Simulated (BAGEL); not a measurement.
# CH6BClP− (SMILES C[BH-](P)Cl) at PBE0/6-31G(d) (density fitting with qzvpp-jkfit, spherical functions)

What is the energy change on altering one bond length of CH6BClP− at PBE0/6-31G* (density fitting with qzvpp-jkfit, spherical functions)? 

The results are computed with BAGEL 1.2.2.

3 further runs of the same task are left out: 3 set aside as unsound or not needed.

### Step 1. The molecule

CH6BClP−: 10 atoms, total charge -1, spin state singlet. SMILES: `C[BH-](P)Cl`. The shape is that of a GFN2-xTB optimisation. This is one conformer, not always the lowest.

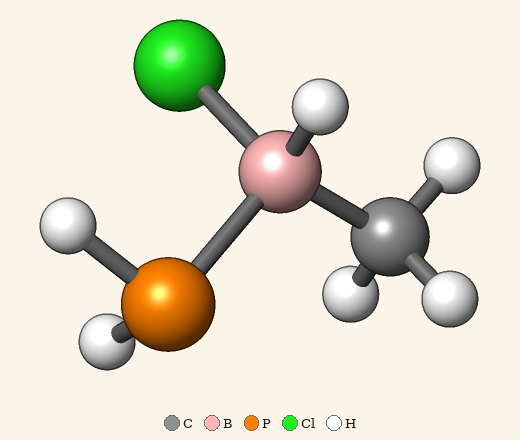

Viewed from a chosen angle; carbon grey, boron pink, phosphorus orange, chlorine green, hydrogen white.

### Step 2. The energy at PBE0/6-31G(d) (density fitting with qzvpp-jkfit, spherical functions)

Input file dft.json:

```json
{ "bagel": [

{
  "title": "molecule",
  "basis": "6-31gs.json",
  "df_basis": "qzvpp-jkfit",
  "angstrom": "true",
  "geometry": [
    { "atom": "C", "xyz": [      -0.819450,       1.077480,       0.088300 ] },
    { "atom": "B", "xyz": [      -0.101960,      -0.323650,       0.492500 ] },
    { "atom": "P", "xyz": [       1.736050,      -0.420550,      -0.283180 ] },
    { "atom": "Cl", "xyz": [      -1.114920,      -1.752930,      -0.198700 ] },
    { "atom": "H", "xyz": [      -1.829650,       1.146590,       0.497230 ] },
    { "atom": "H", "xyz": [      -0.898270,       1.205430,      -0.993030 ] },
    { "atom": "H", "xyz": [      -0.250550,       1.926000,       0.475120 ] },
    { "atom": "H", "xyz": [      -0.009190,      -0.501850,       1.677500 ] },
    { "atom": "H", "xyz": [       1.372840,      -0.572510,      -1.608220 ] },
    { "atom": "H", "xyz": [       1.915100,      -1.784010,      -0.147520 ] }
  ]
},

{ "title": "ks", "xc_func": "pbe0", "charge": -1 },

{ "title": "print", "file": "orbitals.molden", "orbitals": "true" }

]}
```

The basis set 6-31G* is read from a file made from the Basis Set Exchange's data (not shown).

On the command line:

```
BAGEL_NUM_THREADS=1 BAGEL dft.json > dft.out
```

Log:

```text
* using 1 threads per process

  ===============================================================
  ===============================================================

  *** Geometry ***

  { "atom" : "C", "xyz" : [     -1.548536,      2.036142,      0.166863 ] },
  { "atom" : "B", "xyz" : [     -0.192676,     -0.611610,      0.930690 ] },
  { "atom" : "P", "xyz" : [      3.280659,     -0.794724,     -0.535133 ] },
  { "atom" : "Cl", "xyz" : [     -2.106893,     -3.312558,     -0.375489 ] },
  { "atom" : "H", "xyz" : [     -3.457537,      2.166741,      0.939629 ] },
  { "atom" : "H", "xyz" : [     -1.697484,      2.277933,     -1.876555 ] },
  { "atom" : "H", "xyz" : [     -0.473471,      3.639613,      0.897847 ] },
  { "atom" : "H", "xyz" : [     -0.017367,     -0.948359,      3.170016 ] },
  { "atom" : "H", "xyz" : [      2.594292,     -1.081887,     -3.039095 ] },
  { "atom" : "H", "xyz" : [      3.619015,     -3.371290,     -0.278772 ] },

  Number of auxiliary basis functions:      514

  Since a DF basis is specified, we compute 2- and 3-index integrals:
    o Being stored without compression. Storage requirement is 0.024 GB

  Number of basis functions:       76
  Number of electrons      :       49

    * METHOD: MOLECULE                             0.26

  *** Kohn-Sham DFT ***

    * Removing 19957 points whose weight is below 1.00e-10
    * Grid points: 129103

  === Nuclear Repulsion ===
   192.8461266141

       - DIIS with orbital gradients will be used.

  === KS iteration (pbe0 / 6-31gs.json) ===
      0       -808.91169994          0.11974164           0.41
      1       -685.06088602          0.23723874           0.39
      2       -756.42321719          0.08905509           0.39
      3       -828.97639590          0.15811161           0.39
      4       -838.82613171          0.12422970           0.39
      5       -840.88522547          0.11712389           0.40
      6       -841.70632864          0.11680036           0.39
      7       -841.50347851          0.11621944           0.40
      8       -789.40777581          0.12579556           0.39
      9       -851.22806582          0.10787385           0.39
     10       -863.25568529          0.05878898           0.39
     11       -867.71881755          0.01005385           0.39
     12       -867.79051071          0.00370856           0.39
     13       -867.79676242          0.00232526           0.39
     14       -867.79951888          0.00035182           0.39
     15       -867.79957661          0.00008144           0.39
     16       -867.79957935          0.00003154           0.39
     17       -867.79957984          0.00000619           0.39
     18       -867.79957986          0.00000134           0.39
     19       -867.79957986          0.00000046           0.39
     20       -867.79957986          0.00000012           0.39
     21       -867.79957986          0.00000004           0.39
     22       -867.79957986          0.00000002           0.39
     23       -867.79957986          0.00000000           0.39
    * SCF iteration converged.

    * Permanent dipole moment:
           (    0.189459,    -0.130186,     0.313301) a.u.

    * METHOD: KS                                  10.05

    * METHOD: PRINT                                0.01

  ===============================================================
```

Run time: 11 s. Hardware: 1 thread of Arm Neoverse V2, shared host; peak memory 0.49 GiB.

### Step 3. The distorted shape

Input file input.json:

```json
{ "bagel": [

{
  "title": "molecule",
  "basis": "6-31gs.json",
  "df_basis": "qzvpp-jkfit",
  "angstrom": true,
  "geometry": [
    { "atom": "C", "xyz": [   -0.011320,    1.022194,   -0.238832 ] },
    { "atom": "B", "xyz": [    0.706170,   -0.378936,    0.165368 ] },
    { "atom": "P", "xyz": [    2.544180,   -0.475836,   -0.610312 ] },
    { "atom": "Cl", "xyz": [   -0.306790,   -1.808216,   -0.525832 ] },
    { "atom": "H", "xyz": [   -1.829650,    1.146590,    0.497230 ] },
    { "atom": "H", "xyz": [   -0.090140,    1.150144,   -1.320162 ] },
    { "atom": "H", "xyz": [    0.557580,    1.870714,    0.147988 ] },
    { "atom": "H", "xyz": [    0.798940,   -0.557136,    1.350368 ] },
    { "atom": "H", "xyz": [    2.180970,   -0.627796,   -1.935352 ] },
    { "atom": "H", "xyz": [    2.723230,   -1.839296,   -0.474652 ] }
  ]
},
{
  "title": "ks",
  "xc_func": "pbe0",
  "charge": -1
},
{
  "title": "print",
  "file": "orbitals.molden",
  "orbitals": true
}

]}
```

The basis set 6-31G* is read from a file made from the Basis Set Exchange's data (not shown).

On the command line:

```
BAGEL_NUM_THREADS=1 BAGEL input.json > input.out
```

Log:

```text
* using 1 threads per process

  ===============================================================
  ===============================================================

  *** Geometry ***

  { "atom" : "C", "xyz" : [     -0.021392,      1.931667,     -0.451327 ] },
  { "atom" : "B", "xyz" : [      1.334468,     -0.716085,      0.312500 ] },
  { "atom" : "P", "xyz" : [      4.807803,     -0.899200,     -1.153323 ] },
  { "atom" : "Cl", "xyz" : [     -0.579749,     -3.417033,     -0.993678 ] },
  { "atom" : "H", "xyz" : [     -3.457537,      2.166741,      0.939629 ] },
  { "atom" : "H", "xyz" : [     -0.170340,      2.173457,     -2.494745 ] },
  { "atom" : "H", "xyz" : [      1.053673,      3.535137,      0.279657 ] },
  { "atom" : "H", "xyz" : [      1.509778,     -1.052834,      2.551826 ] },
  { "atom" : "H", "xyz" : [      4.121436,     -1.186363,     -3.657285 ] },
  { "atom" : "H", "xyz" : [      5.146159,     -3.475766,     -0.896962 ] },

  Number of auxiliary basis functions:      514

  Since a DF basis is specified, we compute 2- and 3-index integrals:
    o Being stored without compression. Storage requirement is 0.024 GB

  Number of basis functions:       76
  Number of electrons      :       49

    * METHOD: MOLECULE                             0.26

  *** Kohn-Sham DFT ***

    * Removing 19108 points whose weight is below 1.00e-10
    * Grid points: 129952

  === Nuclear Repulsion ===
   190.3388316664

       - DIIS with orbital gradients will be used.

  === KS iteration (pbe0 / 6-31gs.json) ===
      0       -809.71170273          0.11697922           0.41
      1       -693.84371423          0.24583880           0.39
      2       -757.68178224          0.08791300           0.39
      3       -826.86603613          0.16893360           0.39
      4       -838.35715792          0.12500076           0.39
      5       -841.23539728          0.11406230           0.39
      6       -843.71158762          0.10875400           0.39
      7       -843.21381893          0.10892790           0.39
      8       -790.17263958          0.12222971           0.39
      9       -850.35400686          0.11422934           0.39
     10       -860.91578574          0.06867771           0.39
     11       -867.52607433          0.01465008           0.39
     12       -867.65121915          0.00602226           0.39
     13       -867.67054276          0.00442726           0.39
     14       -867.67992077          0.00129455           0.39
     15       -867.68098225          0.00021880           0.39
     16       -867.68100874          0.00004528           0.39
     17       -867.68101030          0.00001534           0.39
     18       -867.68101042          0.00000328           0.39
     19       -867.68101042          0.00000093           0.39
     20       -867.68101042          0.00000034           0.39
     21       -867.68101042          0.00000014           0.39
     22       -867.68101042          0.00000007           0.39
     23       -867.68101042          0.00000001           0.39
     24       -867.68101042          0.00000001           0.39
    * SCF iteration converged.

    * Permanent dipole moment:
           (   -0.628407,     0.109579,     0.589310) a.u.

    * METHOD: KS                                  10.36

    * METHOD: PRINT                                0.01

  ===============================================================
```

Wall time 11 s (1 thread of Arm Neoverse V2, shared host); peak memory 0.49 GiB.

### Step 4. Summary of results

At PBE0/6-31G* (density fitting with qzvpp-jkfit, spherical functions):

| quantity | value |
| --- | --- |
| first shape: total energy | -867.79958 Eh |
| first shape: HOMO energy | -1.26 eV |
| first shape: LUMO energy | 6.31 eV |
| first shape: HOMO–LUMO gap (to an unbound level, set by the basis) | 7.57 eV |
| distorted shape: total energy | -867.68101 Eh |
| distorted shape: HOMO energy | -1.59 eV |
| distorted shape: LUMO energy | 3.39 eV |
| distorted shape: HOMO–LUMO gap (to an unbound level, set by the basis) | 4.98 eV |
| energy change with the C1–H5 bond stretched from 1.092 to 1.966 Å | 3.226 eV |

What this shows: With the C1–H5 bond stretched from 1.092 to 1.966 Å the energy rises by 3.23 eV (74 kcal/mol). The first shape isn't relaxed at this level, so the change isn't measured from a minimum.
